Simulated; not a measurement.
## Electronic structure of C4H7Al (SMILES C1=[CH][AlH][CH2]C1) in real space

```xyz
12

C    -0.1873    1.2161    1.1547
C    -1.0876    2.1729    0.7913
C    -2.0473   -0.5524    1.0200
C    -0.5559   -0.2480    1.3112
Al   -2.7694    1.2329    0.5612
H     0.8760    1.4625    1.3575
H    -0.7425    3.2154    0.6988
H    -4.2400    1.7154    0.1454
H    -2.5511   -1.0125    1.8965
H    -2.1628   -1.2917    0.1991
H     0.1170   -0.8435    0.6519
H    -0.2693   -0.5658    2.3402
```

Geometry: PBE-D3(BJ)/def2-SVP.

Level of theory: isolated molecule in a Gaussian basis; Kohn-Sham density functional theory, functional PBE0.

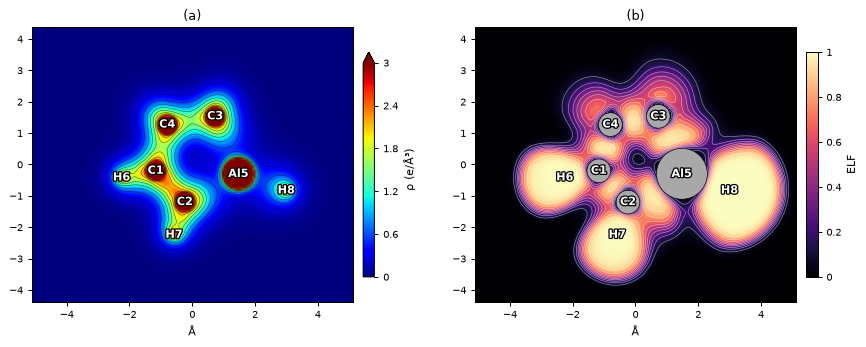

Figure 1. (a) electron density; (b) ELF on the plane of atoms C1, C4 and C3. Grey discs cover the atomic cores in the ELF map.

### What does the map show?

The section cuts through C, Al and H sites.
C–C (1.36 Å): ρ is about 2.2 e/Å³ halfway; the ELF peaks at about 0.90 between the atoms, as expected for localised, covalent bonding.
C–Al (1.94 Å): the density is about 0.71 e/Å³ at the midpoint; the ELF peaks at about 0.95 between the atoms, as expected for a shared but strongly polarised pair.
C–H (1.10 Å): ρ at the midpoint is about 1.9 e/Å³; the ELF climbs to about 1 towards the hydrogen, as it does in any bond to H: an ordinary covalent bond to hydrogen.
C–C (1.52 Å): ρ at the midpoint is about 1.7 e/Å³; the ELF peaks at about 0.95 between the atoms, as expected for localised, covalent bonding.
Al–H (1.60 Å): ρ at the midpoint is about 0.54 e/Å³; the ELF climbs to about 1 towards the hydrogen.

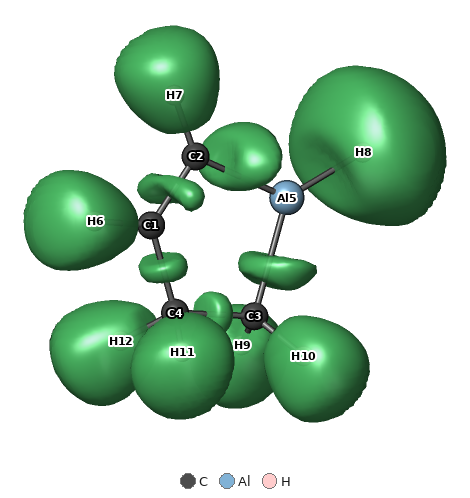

Figure 2. Isosurface of the electron localisation function at 0.85 (green), seen at a tilt. Only the valence region is drawn (cores and ρ < 0.01 e/Å³ removed).

### Identify the bonds, lone pairs and shells in this picture.

The surface consists of one region between bonded Al–C atoms (shared pairs), three regions between bonded C–C atoms (shared pairs), seven regions around hydrogen nuclei and one region on C in which the atom's valence shell and bonds are merged.

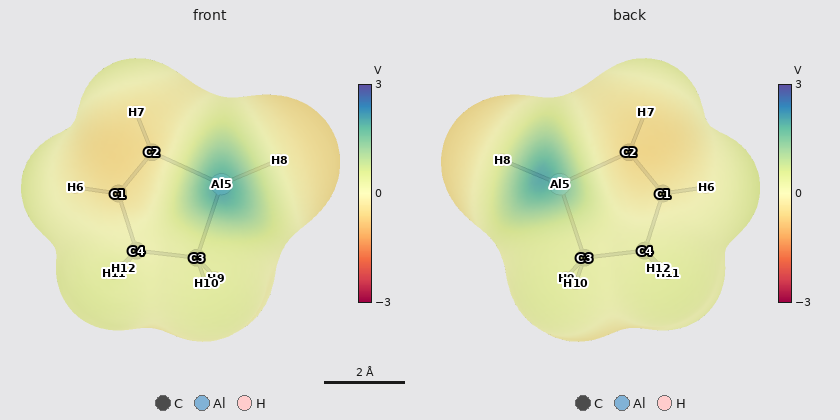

Figure 3. The molecular electrostatic potential painted on the density surface at 0.001 e/bohr³, seen from the front and from behind; red is negative and blue positive.

### Describe the electrostatic potential map.

The most negative region (about −0.6 V) lies over the π face of C1 and C2, the most positive (about +1.9 V) over Al5.

### What dipole moment does the calculation give?

Its dipole moment is 0.74 D.

Timing: the run behind this (12 atoms in its input) needed 8.7 s of wall time on 2 threads of Arm Neoverse V2. The command was `dft run input.yaml --threads 2 --pin off --max-ram 4350MiB --events-out events.jsonl --progress --plain --runs-dir runs`. The host was shared with other jobs. The program was a development build.
